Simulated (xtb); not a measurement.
## Md calculation of AlBNH₅O (charge −1)

- system: AlBNH₅O, charge −1, multiplicity 2
- method: GFN1-xTB (xtb 6.7.1)

The run did not end well. The geometry was optimised with GFN2-xTB.

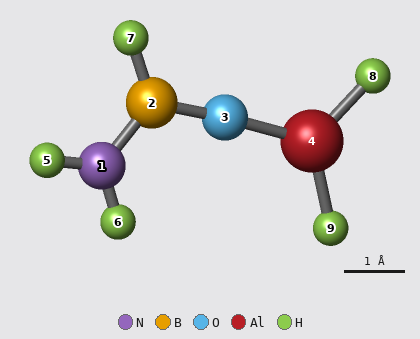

The structure (ball-and-stick view, seen at a tilt; atoms are numbered from 1 in the order of the input). Sticks mark near contacts. Bond lengths as drawn: Al–H 1.53 to 1.54 Å, Al–O 1.65 Å, B–H 1.17 Å, B–N 1.39 Å, B–O 1.37 Å and H–N 1.00 to 1.01 Å.

The input (mol.json)
```
{
 "schema_name": "qcschema_molecule",
 "schema_version": 2,
 "symbols": [
  "N",
  "B",
  "O",
  "Al",
  "H",
  "H",
  "H",
  "H",
  "H"
 ],
 "geometry": [
  0.26599218,
  2.83271836,
  -1.9237582,
  1.26481826,
  0.43733743,
  -1.5310013,
  0.27893113,
  -1.04635836,
  0.33470262,
  -1.02725701,
  -2.69520866,
  2.63029279,
  0.87371676,
  4.0466274,
  -3.2488644,
  -1.16773547,
  3.50421175,
  -0.86926646,
  2.93714273,
  -0.28579651,
  -2.79471786,
  0.02429999,
  -5.31341664,
  3.29527796,
  -3.2821009,
  -1.567422,
  4.07502053
 ],
 "molecular_charge": -1,
 "molecular_multiplicity": 2
}
```

File input.inp
```
$md
   temp=300
   time=0.2
   step=2
   dump=8
   hmass=2
   shake=1
   nvt=false
   sccacc=5
$scc
   broydamp=0.1
   maxiterations=30
$end
```

Machine: 1 thread of AMD EPYC (Zen 5), 16 GiB of memory available, shared host.

Launched with:
```bash
xtb mol.json --gfn 1 --md --acc 0.001 -I input.inp | tee xtb.out
```

The program's output
```
* xtb version 6.7.1
   ID    Z sym.   atoms
    1    7 N      1
    2    5 B      2
    3    8 O      3
    4   13 Al     4
    5    1 H      5-9

           -------------------------------------------------
          |                Calculation Setup                |
           -------------------------------------------------

          program call               : xtb mol.json --gfn 1 --md --acc 0.001 -I input.inp
          coordinate file            : mol.json
          omp threads                :                     1

           -------------------------------------------------
          |                 G F N 1 - x T B                 |
           -------------------------------------------------

      * Hamiltonian:
        H0-scaling (s, p, d)           1.850000    2.250000    2.000000
        zeta-weighting                 0.000000
      * Dispersion:
        s8                             2.400000
        a1                             0.630000
        a2                             5.000000
        s9                             0.000000
      * Repulsion:
        kExp                           1.500000
        rExp                           1.000000
      * Coulomb:
        alpha                          2.000000
        third order                    atomic
        anisotropic                    false
      * Halogen bond correction:
        rad-scale                      1.300000
        damping                        0.440000

          ...................................................
          :                      SETUP                      :
          :.................................................:
          :  # basis functions                  32          :
          :  # atomic orbitals                  31          :
          :  # shells                           19          :
          :  # electrons                        23          :
          :  # halogen bonds                     0          :
          :  max. iterations                    30          :
          :  Hamiltonian                  GFN1-xTB          :
          :  restarted?                      false          :
          :  GBSA solvation                  false          :
          :  PC potential                    false          :
          :  electronic temp.          300.0000000     K    :
          :  accuracy                    0.0010000          :
          :  -> integral cutoff          0.5500000E+02      :
          :  -> integral neglect         0.1000000E-10      :
          :  -> SCF convergence          0.1000000E-08 Eh   :
          :  -> wf. convergence          0.2000000E-07 e    :
          :  Broyden damping             0.1000000          :
          :  net charge                         -1          :
          :  unpaired electrons                  0          :
          ...................................................

 iter      E             dE          RMSdq      gap      omega  full diag
   1    -13.5285660 -0.135286E+02  0.753E+00    2.38       0.0  T
   2    -13.5491517 -0.205858E-01  0.674E+00    2.22       1.0  T
   3    -13.4290588  0.120093E+00  0.518E+00    1.72       1.0  T
   4    -13.4301630 -0.110426E-02  0.516E+00    1.71       1.0  T
   5    -13.5506655 -0.120502E+00  0.222E+00    0.11       1.0  T
   6    -13.5951432 -0.444776E-01  0.160E+00    1.20       1.0  T
   7    -13.5923444  0.279871E-02  0.172E+00    1.29       1.0  T
   8    -13.6041128 -0.117684E-01  0.111E+00    0.54       1.0  T
   9    -13.6149598 -0.108470E-01  0.294E-01    0.05       1.0  T
  10    -13.6089360  0.602386E-02  0.698E-01    0.01       1.0  T
  11    -13.6103389 -0.140290E-02  0.664E-01    0.19       1.0  T
  12    -13.6092654  0.107343E-02  0.728E-01    0.25       1.0  T
  13    -13.6097789 -0.513500E-03  0.689E-01    0.23       1.0  T
  14    -13.6156477 -0.586872E-02  0.112E-01    0.08       1.0  T
  15    -13.6158051 -0.157396E-03  0.256E-02    0.07       1.3  T
  16    -13.6154359  0.369181E-03  0.166E-01    0.05       1.0  T
  17    -13.6150018  0.434106E-03  0.244E-01    0.05       1.0  T
  18    -13.6155622 -0.560413E-03  0.134E-01    0.06       1.0  T
  19    -13.6157650 -0.202806E-03  0.552E-02    0.06       1.0  T
  20    -13.6158069 -0.418899E-04  0.308E-03    0.07      10.8  T
  21    -13.6158033  0.361317E-05  0.169E-02    0.07       2.0  T
  22    -13.6158051 -0.184536E-05  0.119E-02    0.07       2.8  T
  23    -13.6158070 -0.184469E-05  0.826E-04    0.07      40.4  T
  24    -13.6158070  0.958540E-10  0.813E-04    0.07      41.0  T
  25    -13.6158070 -0.827858E-08  0.144E-04    0.07     231.4  T
  26    -13.6158070 -0.137870E-09  0.819E-05    0.07     407.0  T
  27    -13.6158070  0.158033E-08  0.344E-04    0.07      96.8  T
  28    -13.6158070 -0.151674E-08  0.891E-05    0.07     374.2  T
  29    -13.6158070 -0.859508E-10  0.351E-05    0.07     950.8  T
  30    -13.6158070 -0.169376E-10  0.739E-06    0.07    4509.1  T

   *** convergence criteria cannot be satisfied within 30 iterations ***

         #    Occupation            Energy/Eh            Energy/eV
      -------------------------------------------------------------
         1        2.0000           -0.5746716             -15.6376
       ...           ...                  ...                  ...
         6        2.0000           -0.3113102              -8.4712
         7        2.0000           -0.3102302              -8.4418
         8        2.0000           -0.2728876              -7.4256
         9        2.0000           -0.2484058              -6.7595
        10        2.0000           -0.2373165              -6.4577
        11        2.0000           -0.2067750              -5.6266
        12        0.7940            0.0283950               0.7727 (HOMO)
        13        0.2060            0.0309590               0.8424 (LUMO)
        14        0.0000            0.0434146               1.1814
        15                          0.0952325               2.5914
        16                          0.1292123               3.5160
        17                          0.1349489               3.6721
       ...                                ...                  ...
        31                          1.3712149              37.3127
      -------------------------------------------------------------
                  HL-Gap            0.0025640 Eh            0.0698 eV
             Fermi-level           -0.0297565 Eh           -0.8097 eV

 SCC (total)                   0 d,  0 h,  0 min,  0.005 sec
 SCC setup                      ...        0 min,  0.000 sec (  1.115%)
 Dispersion                     ...        0 min,  0.000 sec (  0.706%)
 classical contributions        ...        0 min,  0.000 sec (  0.295%)
 integral evaluation            ...        0 min,  0.001 sec ( 17.141%)
 iterations                     ...        0 min,  0.003 sec ( 50.070%)
 molecular gradient             ...        0 min,  0.002 sec ( 29.044%)
 printout                       ...        0 min,  0.000 sec (  1.497%)

########################################################################
[ERROR] Program stopped due to fatal error
-3- Single point calculation terminated
-2- xtb_calculator_singlepoint: Electronic structure method terminated
-1- scf: Self consistent charge iterator did not converge
########################################################################
```

Standard error
```
ERROR STOP
Error termination. Backtrace:
abnormal termination of xtb
```

Outcome

```tsv
quantity	value
outcome	not converged
electrons treated	23
basis functions	32
peak memory	0.069 GiB
```

What went wrong

The run did not converge. Its last values are not results.

Time and hardware: the xtb run behind this (9 atoms in its input) lasted 0.04 s of wall time on one thread of AMD EPYC 9R45 (Zen 5). The machine was shared, so the time is rough.
